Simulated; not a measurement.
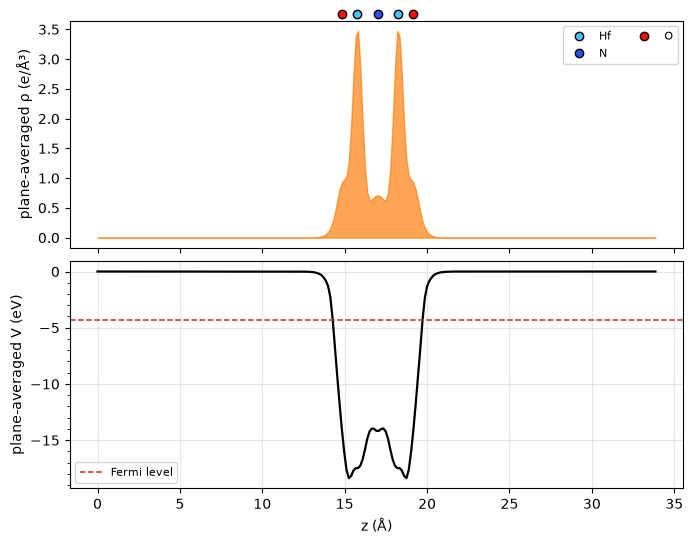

Figure. Hf2NO2 (slab). Plane average of the electrostatic potential energy of an electron and of the valence charge density (pseudo) across the slab. Circles mark the heights of the atoms.

A point of a scan over the structure, not its minimum; not relaxed (largest force 1.2 eV/Å); computed without spin polarisation; PAW files of the earlier set (soft_1).

Computed with DFT PBE+D3(BJ), scalar-relativistic, plane waves, PAW.

The density is the valence pseudo-density of a PAW calculation; it isn't the true density close to the nuclei.

### How far below the vacuum level is the Fermi level?

The potential is flat in the vacuum, 4.28 eV above the Fermi level; this is the work function, the same on both faces.

### How thick is the slab, and how wide the vacuum?

The outermost nuclei are 4.3 Å apart, in 5 atomic planes; the vacuum between periodic images is 29.7 Å wide.

Timing: the PBE+D3(BJ) single point behind this (5 atoms in its input) needed 30 s on one thread of Arm Neoverse V2, with a peak memory of 0.57 GiB. The host was shared, and the program was a development build.
